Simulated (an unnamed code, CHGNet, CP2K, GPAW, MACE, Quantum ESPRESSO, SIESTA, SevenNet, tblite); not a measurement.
**SIESTA on random packing of B74C26 (at. %) (103 atoms): settings against a plane-wave reference**

Aim: run random packing of B74C26 (at. %) (103 atoms) in SIESTA and see how near its forces come to a plane-wave reference.

Calculated with SIESTA 5.4.2; the method is named at each step.

## (1) The starting structure

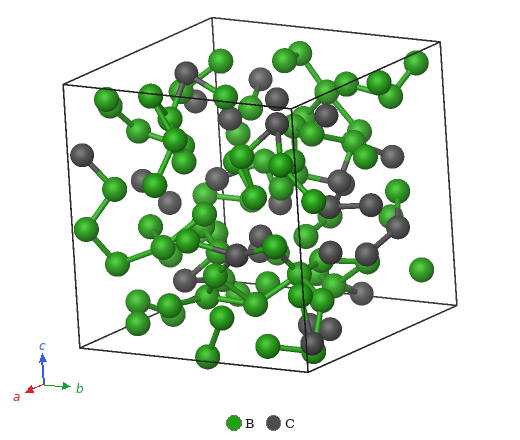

The starting structure, seen slightly off an axis (boron green, carbon dark grey). Bonds to atoms that aren't drawn are left out. Some periodic images of atoms are drawn too.

The cell holds 103 atoms: 76 B and 27 C. Cell: a = 9.542 Å, b = 9.542 Å, c = 9.542 Å, α = 90.0°, β = 90.0°, γ = 90.0°. 103 atoms (76 B, 27 C) packed at random in a cube at 2.19 g/cm³ and pushed apart as soft spheres; a start for melting by ab initio MD, not an equilibrated structure. Then every atom was moved at random, 0.05 Å r.m.s. a Cartesian component.

The yardstick, on the same geometry:

* method: Kohn-Sham DFT, PBE, SSSP efficiency 1.3.0 pseudopotentials, plane waves (Quantum ESPRESSO 7.5); sssp-pbe-1.3.0-efficiency, cutoffs 45/360 Ry, Γ point
* r.m.s. force component: 1.344 eV/Å
* longest force: 5.614 eV/Å
* pressure: -21.73 GPa
* time: 3.2 min on 2 MPI ranks of Arm Neoverse N1, shared host
* CPU time: 6.4 min

## (2) PBE, DZP, shift 0.01 Ry, mesh 300 Ry

Method: Kohn-Sham DFT, PBE, PseudoDojo 0.4.1 norm-conserving pseudopotentials (converted to PSML), numerical atomic orbitals (DZP), diagonalisation.

The .psml files are PseudoDojo norm-conserving potentials that we converted to this format, checked against plane waves on the same files for H, C, O, Si, Ge and Ca alone.

Input file input.fdf:

```
SystemLabel cell
NumberOfAtoms 103
NumberOfSpecies 2
%block ChemicalSpeciesLabel
  1 5 B
  2 6 C
%endblock ChemicalSpeciesLabel
LatticeConstant 1.0 Ang
%block LatticeVectors
  9.54210 0.00000 0.00000
  0.00000 9.54210 0.00000
  0.00000 0.00000 9.54210
%endblock LatticeVectors
PAO.BasisSize DZP
PAO.EnergyShift 0.01 Ry
XC.Functional GGA
XC.Authors PBE
MeshCutoff 300 Ry
%block kgrid_Monkhorst_Pack
  1 0 0 0.0
  0 1 0 0.0
  0 0 1 0.0
%endblock kgrid_Monkhorst_Pack
SolutionMethod diagon
OccupationFunction FD
ElectronicTemperature 580 K
SCF.Mixer.Method Pulay
SCF.Mixer.Weight 0.05
SCF.Mixer.History 8
SCF.Mix Hamiltonian
MaxSCFIterations 300
SCF.DM.Tolerance 1e-04
SCF.H.Tolerance 1.0e-3 eV
WriteForces T
Write.HirshfeldPop T
Write.VoronoiPop T
Write.DM F
Write.H F
XML.Write F
AtomicCoordinatesFormat Fractional
%block AtomicCoordinatesAndAtomicSpecies
  0.48294 0.49808 0.15869 1
  0.67105 0.04781 0.09619 1
  0.72920 0.60452 0.15249 1
  0.60227 0.72025 0.24590 1
  0.85299 0.08796 0.91418 1
  0.38600 0.97979 0.94136 1
  0.04908 0.15851 0.33484 1
  0.26952 0.64633 0.11063 1
  0.17298 0.15519 0.00856 1
  0.67975 0.12953 0.39100 1
  0.57483 0.03299 0.71826 1
  0.25688 0.49998 0.51812 1
  0.40023 0.01990 0.20258 1
  0.46500 0.21484 0.34725 1
  0.91836 0.32771 0.96512 1
  0.29197 0.55071 0.29465 1
  0.81479 0.94759 0.59637 1
  0.96860 0.48470 0.44262 1
  0.36326 0.65386 0.71054 1
  0.77930 0.31315 0.84202 1
  0.88290 0.18415 0.07990 1
  0.38357 0.28567 0.95830 1
  0.56388 0.34299 0.28494 1
  0.41920 0.69867 0.24999 1
  0.19131 0.32115 0.53345 1
  0.05575 0.77163 0.32974 1
  0.20426 0.28360 0.73476 1
  0.21702 0.72159 0.86920 1
  0.45718 0.56654 0.52118 1
  0.24114 0.11973 0.25451 1
  0.91215 0.41885 0.80536 1
  0.44405 0.14365 0.84555 1
  0.27050 0.51327 0.70391 1
  0.88597 0.75295 0.04716 1
  0.12504 0.00491 0.35879 1
  0.04585 0.11414 0.58123 1
  0.27971 0.80715 0.21895 1
  0.72369 0.40085 0.47456 1
  0.78039 0.62022 0.72870 1
  0.44067 0.27218 0.14337 1
  0.20665 0.72976 0.64624 1
  0.21843 0.91794 0.48114 1
  0.66332 0.51149 0.66846 1
  0.25767 0.48237 0.94651 1
  0.05158 0.25758 0.14427 1
  0.81404 0.26995 0.35908 1
  0.90745 0.82668 0.43660 1
  0.18182 0.88869 0.82957 1
  0.95340 0.37613 0.18342 1
  0.07806 0.42983 0.92332 1
  0.89851 0.91909 0.25809 1
  0.10428 0.53595 0.32316 1
  0.04633 0.91966 0.92496 1
  0.55182 0.20717 0.67175 1
  0.51148 0.09155 0.01245 1
  0.16371 0.50065 0.11659 1
[... 43 atom lines left out ...]
  0.71886 0.74297 0.84702 2
  0.18922 0.03163 0.73277 2
  0.06908 0.80363 0.56384 2
  0.55448 0.52840 0.35878 2
%endblock AtomicCoordinatesAndAtomicSpecies
```

Run with:

```
$ OMP_NUM_THREADS=1 mpirun -np 2 siesta < input.fdf > output.txt
```

The program printed:

```text
Version         : 5.4.2
reinit: System Name:
reinit: System Label: cell
initatom: Reading input for the pseudopotentials and atomic orbitals ----------
Species number:   1 Atomic number:    5 Label: B
Species number:   2 Atomic number:    6 Label: C
Ground state valence configuration (from tables):   2s02  2p01  3d00  4f00
Ground state valence configuration (from tables):   2s02  2p02  3d00  4f00
---- Processing specs for species: B
GGA--PBE XC_GGA_X_PBE--XC_GGA_C_PBE pb
---- Processing specs for species: C
GGA--PBE XC_GGA_X_PBE--XC_GGA_C_PBE pb
B pseudopotential only contains V_ls up to l=1 -- lmxkb reset.
C pseudopotential only contains V_ls up to l=1 -- lmxkb reset.
Using PAO.SplitTailNorm
%block ChemicalSpeciesLabel
    1    5 B                       # Species index, atomic number, species label
    2    6 C                       # Species index, atomic number, species label
%endblock ChemicalSpeciesLabel
%block PAO.Basis                 # Define Basis set
B                     2                    # Species label, number of l-shells
 n=2   0   2                         # n, l, Nzeta
   5.254      3.670
   1.000      1.000
 n=2   1   2 P   1                   # n, l, Nzeta, Polarization, NzetaPol
   6.393      4.475
   1.000      1.000
C                     2                    # Species label, number of l-shells
 n=2   0   2                         # n, l, Nzeta
   4.484      3.048
   1.000      1.000
 n=2   1   2 P   1                   # n, l, Nzeta, Polarization, NzetaPol
   5.436      3.692
   1.000      1.000
%endblock PAO.Basis
coor:   Atomic-coordinates input format  =     Fractional
siesta: System type = bulk
initatomlists: Number of atoms, orbitals, and projectors:    103  1339   824
siesta: ******************** Simulation parameters ****************************
Total number of electrons:   336.000000
Total ionic charge:   336.000000
 Kpoints in:            1 . Kpoints trimmed:            1
siesta: k-grid: Number of k-points = 1
siesta: k-points from Monkhorst-Pack grid
siesta: k-cutoff (effective) =     4.771 Ang
siesta: k-point supercell and displacements
siesta: k-grid:     1     0     0      0.000
siesta: k-grid:     0     1     0      0.000
siesta: k-grid:     0     0     1      0.000
                     ====================================
                        Single-point calculation
                     ====================================
outcell: Unit cell vectors (Ang):
        9.542100    0.000000    0.000000
        0.000000    9.542100    0.000000
        0.000000    0.000000    9.542100
outcell: Cell vector modules (Ang)   :    9.542100    9.542100    9.542100
outcell: Cell angles (23,13,12) (deg):     90.0000     90.0000     90.0000
outcell: Cell volume (Ang**3)        :    868.8242
Gamma-point calculation with multiply-connected orbital pairs
Gamma-point calculation with multiply-connected orbital pairs
Folding of H and S implicitly performed
Folding of H and S implicitly performed
new_DM -- step:     1
Initializing Density Matrix...
Attempting to read DM from file... Failed...
DM filled with atomic data:
InitMesh: MESH = 100 x 100 x 100 = 1000000
InitMesh: Mesh cutoff (required, used) =   300.000   303.539 Ry
stepf: Fermi-Dirac step function
        iscf     Eharris(eV)        E_KS(eV)     FreeEng(eV)     dDmax    Ef(eV) dHmax(eV)
   scf:    1   -10038.119984   -10276.537213   -10276.871284  1.848254 -5.165941  8.399817
   scf:    2   -10298.454245   -10290.054609   -10290.374399  0.046970 -5.167152  3.855794
   scf:    3   -10300.222385   -10295.652559   -10295.976585  0.018194 -5.162183  2.884576
   scf:    4   -10303.574076   -10300.692609   -10301.026005  0.030928 -5.150164  1.614902
   scf:    5   -10302.134180   -10301.487517   -10301.818485  0.009438 -5.143192  0.989661
   scf:    6   -10302.383463   -10302.014294   -10302.342209  0.008877 -5.132612  0.316495
[...]
scf:   18   -10302.312466   -10302.312455   -10302.645099  0.000131 -5.108840  0.001722
   scf:   19   -10302.312469   -10302.312462   -10302.645106  0.000078 -5.108993  0.001233
   scf:   20   -10302.312475   -10302.312469   -10302.645108  0.000055 -5.109095  0.000785
SCF Convergence by DM+H criterion
max |DM_out - DM_in|         :     0.0000553087
max |H_out - H_in|      (eV) :     0.0007851043
SCF cycle converged after 20 iterations
Using DM_out to compute the final energy and forces
siesta: E_KS(eV) =           -10302.3125
siesta: E_KS - E_eggbox =    -10302.3125
siesta: Atomic forces (eV/Ang):
     1   -0.013309    0.974953    1.036671
     2   -0.999035    1.911310   -0.024478
     3    0.147433   -0.095499   -0.216119
     4    1.262649   -3.108502    1.153081
     5    1.064537   -0.643403    0.122412
     6    0.103341   -0.122239   -0.970410
[...]
101    0.213770   -0.058356   -1.874359
   102   -0.042211   -3.122252    0.123395
   103   -0.175362   -1.535919    1.229129
----------------------------------------
   Tot    0.000518    0.006562   -0.001624
----------------------------------------
   Max    4.663113
   Res    1.419123    sqrt( Sum f_i^2 / 3N )
----------------------------------------
   Max    4.663113    constrained
Stress tensor Voigt[x,y,z,yz,xz,xy] (kbar):      162.45      186.90      238.78      -32.36       11.80      -31.00
(Free)E + p*V (eV/cell)   -10408.9543
Target enthalpy (eV/cell)   -10302.6451
siesta: Program's energy decomposition (eV):
siesta: Ebs     =     -3900.645831
siesta: Eions   =     19484.451402
siesta: Ena     =      6437.834838
siesta: Ekin    =      6369.535278
siesta: Enl     =       205.053629
siesta: DEna    =        34.821505
siesta: DUscf   =        12.135134
siesta: Ex      =     -3449.268766
siesta: Ec      =      -427.972684
siesta: Exc     =     -3877.241451
siesta: Eharris =    -10302.312475
siesta: Etot    =    -10302.312469
siesta: FreeEng =    -10302.645108
siesta: Final energy (eV):
siesta:  Band Struct. =   -3900.645831
siesta:       Kinetic =    6369.535278
siesta:       Hartree =    1257.843592
siesta:         Exch. =   -3449.268766
siesta:         Corr. =    -427.972684
siesta:   Exch.-corr. =   -3877.241451
siesta:  Ion-electron =   -8356.745345
siesta:       Ion-ion =   -5695.704543
siesta:         Total =  -10302.312469
siesta:         Fermi =      -5.109095
siesta: Stress tensor (static) (eV/Ang**3):
siesta:     0.101390   -0.019350    0.007368
siesta:    -0.019350    0.116656   -0.020196
siesta:     0.007368   -0.020196    0.149033
siesta: Cell volume =        868.824163 Ang**3
siesta: Pressure (static):
siesta:                Solid            Molecule  Units
siesta:          -0.00133267         -0.00097763  Ry/Bohr**3
siesta:          -0.12235981         -0.08976205  eV/Ang**3
siesta:        -196.04203632       -143.81466432  kBar
    Orbital volume contribution        =          57.758736 eV
    (Free)E + p_basis*V_orbitals       =      -10244.886372 eV
    (Free)Eharris+ p_basis*V_orbitals  =      -10244.886378 eV
Hirshfeld Atomic Populations:
Atom #   charge [q] valence [e]  Species
     1     0.080386    2.919614  B
     2     0.025920    2.974080  B
     3     0.028739    2.971261  B
     4    -0.077342    3.077342  B
     5     0.033786    2.966214  B
     6     0.040334    2.959666  B
[...]
77     0.013237    3.986763  C
    78     0.018262    3.981738  C
    79     0.022223    3.977777  C
    80    -0.011628    4.011628  C
    81     0.003743    3.996257  C
    82    -0.029221    4.029221  C
[...]
--------------------
 Total    -0.000017
Voronoi Atomic Populations:
Atom #   charge [q] valence [e]  Species
[...]
74    -0.092435    3.092435  B
    75    -0.021145    3.021145  B
    76    -0.048545    3.048545  B
[...]
101    -0.064263    4.064263  C
   102    -0.034610    4.034610  C
   103    -0.025374    4.025374  C
--------------------
 Total    -0.000017
```

Banners, paths, timers and routine set-up lines are dropped from the logs unmarked, and long logs keep their key lines alone; longer cuts are marked.

Against the reference:

```yaml
r_m_s_force_component: 1.419 eV/Å
r_m_s_difference_of_force_components: 178.7 meV/Å
longest_difference_of_force_vectors: 710.1 meV/Å
force_difference_over_r_m_s_force: 13.3 %
slope_of_forces_against_the_reference_s: 1.049
correlation_of_force_components: 0.9931
pressure: -19.6 GPa
pressure_difference: 2.123 GPa
```

Length of the force difference by element (eV/Å):

| element | atoms | mean | most |
| --- | --- | --- | --- |
| B | 76 | 0.29 | 0.71 |
| C | 27 | 0.19 | 0.51 |

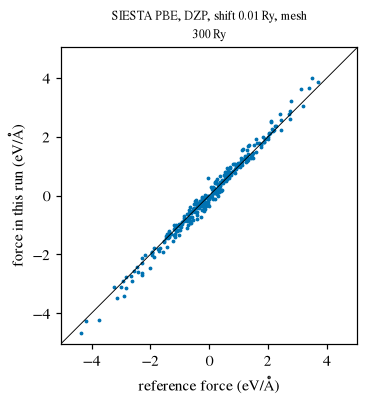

Force components against those of the reference; the line marks equality.

Local excerpt of 11 atoms (numbers count through the whole input) about B49, which bears the longest force; x, y, z are measured from there.

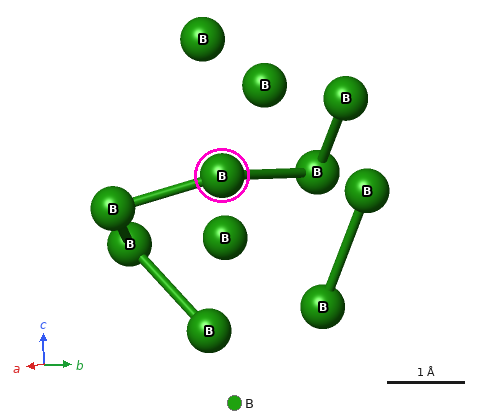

The atoms of the table, within 2.5 Å (arrows a, b, c point along x, y, z); some may hide others; the central atom is ringed.

| atom | x | y | z | distance (Å) | Hirshfeld charge (e) | Fx | Fy | Fz (eV/Å) |
| --- | --- | --- | --- | --- | --- | --- | --- | --- |
| B49 | 0.00 | 0.00 | 0.00 | 0.00 | -0.01 | -4.66 | 3.98 | 0.54 |
| B45 | 0.94 | -1.13 | -0.37 | 1.52 | -0.08 | 3.62 | -4.24 | -0.25 |
| B57 | -1.79 | 0.40 | -0.10 | 1.84 | -0.01 | -0.94 | -1.91 | -2.10 |
| B68 | -0.98 | 1.34 | 0.96 | 1.92 | -0.02 | 1.97 | 1.08 | 1.27 |
| B15 | -0.33 | -0.46 | -2.08 | 2.16 | 0.03 | 1.10 | -0.25 | 0.55 |
| B21 | -0.67 | -1.83 | -0.99 | 2.19 | 0.00 | 0.10 | -2.04 | 0.47 |
| B72 | 0.02 | 1.48 | -1.71 | 2.26 | 0.02 | -0.66 | 1.07 | 0.92 |
| B46 | -1.33 | -1.01 | 1.68 | 2.37 | 0.04 | -1.02 | -0.18 | 0.21 |
| B56 | 2.01 | 1.19 | -0.64 | 2.42 | 0.04 | 1.27 | -0.95 | 0.23 |
| B64 | 0.34 | 2.40 | -0.14 | 2.43 | -0.02 | -0.42 | 1.32 | 0.45 |
| B52 | 1.44 | 1.53 | 1.33 | 2.49 | -0.03 | 1.36 | -0.72 | 0.20 |

Forces lie 13 % from the reference's.

## (3) PBE, SZP, shift 0.01 Ry, mesh 300 Ry

Method: Kohn-Sham DFT, PBE, PseudoDojo 0.4.1 norm-conserving pseudopotentials (converted to PSML), numerical atomic orbitals (SZP), diagonalisation.

input.fdf: that of step 2 with these lines changed.

```diff
@@ -13,3 +13,3 @@
 %endblock LatticeVectors
-PAO.BasisSize DZP
+PAO.BasisSize SZP
 PAO.EnergyShift 0.01 Ry
```

The program printed:

```text
Version         : 5.4.2
reinit: System Name:
reinit: System Label: cell
initatom: Reading input for the pseudopotentials and atomic orbitals ----------
Species number:   1 Atomic number:    5 Label: B
Species number:   2 Atomic number:    6 Label: C
Ground state valence configuration (from tables):   2s02  2p01  3d00  4f00
[... lines left out ...]
        iscf     Eharris(eV)        E_KS(eV)     FreeEng(eV)     dDmax    Ef(eV) dHmax(eV)
[... lines left out ...]
SCF Convergence by DM+H criterion
[... lines left out ...]
SCF cycle converged after 20 iterations
[... lines left out ...]
   Max    4.818717
[... lines left out ...]
   Max    4.818717    constrained
Stress tensor Voigt[x,y,z,yz,xz,xy] (kbar):       76.80       92.04      138.51      -27.04       10.69      -31.16
[... lines left out ...]
siesta: FreeEng =    -10257.627034
[... lines left out ...]
siesta:         Fermi =      -5.232980
[... lines left out ...]
siesta:          -0.06394414         -0.02541112  eV/Ang**3
siesta:        -102.44981480        -40.71309470  kBar
    Orbital volume contribution        =          47.924702 eV
    (Free)E + p_basis*V_orbitals       =      -10209.702332 eV
    (Free)Eharris+ p_basis*V_orbitals  =      -10209.702334 eV
Hirshfeld Atomic Populations:
Atom #   charge [q] valence [e]  Species
     1     0.084281    2.915719  B
     2     0.027355    2.972645  B
     3     0.033300    2.966700  B
[...]
77     0.003799    3.996201  C
    78     0.011164    3.988836  C
    79     0.011514    3.988486  C
[...]
--------------------
 Total    -0.000013
Voronoi Atomic Populations:
Atom #   charge [q] valence [e]  Species
[...]
75    -0.005532    3.005532  B
    76    -0.042458    3.042458  B
[...]
102    -0.057778    4.057778  C
   103    -0.057503    4.057503  C
--------------------
 Total    -0.000013
```

Compared with the plane-wave run:

```yaml
r_m_s_force_component: 1.605 eV/Å
r_m_s_difference_of_force_components: 662.8 meV/Å
longest_difference_of_force_vectors: 2819 meV/Å
force_difference_over_r_m_s_force: 49.32 %
slope_of_forces_against_the_reference_s: 1.091
correlation_of_force_components: 0.9139
pressure: -10.24 GPa
pressure_difference: 11.48 GPa
```

This is a coarse setting, run to see what it loses.

Against the first run (13 %), the force difference from the reference is 49 %, with 927 basis functions against 1339: the smaller basis costs accuracy.

(Part 1 of 2 ends here.)

[Also dropped from logs without a mark: logging warnings of Python, and SIESTA's first energy breakdown and zero terms.]

[Logs are printed without paths, hosts, clocks, repeated set-up lines and the standing remarks that a program may print on its own settings, such as how far it seeks lower states.]

[Hosts, paths, dates, database ids (printed as entryN), source tags and the programs' standing remarks are cut or masked in the printed files.]
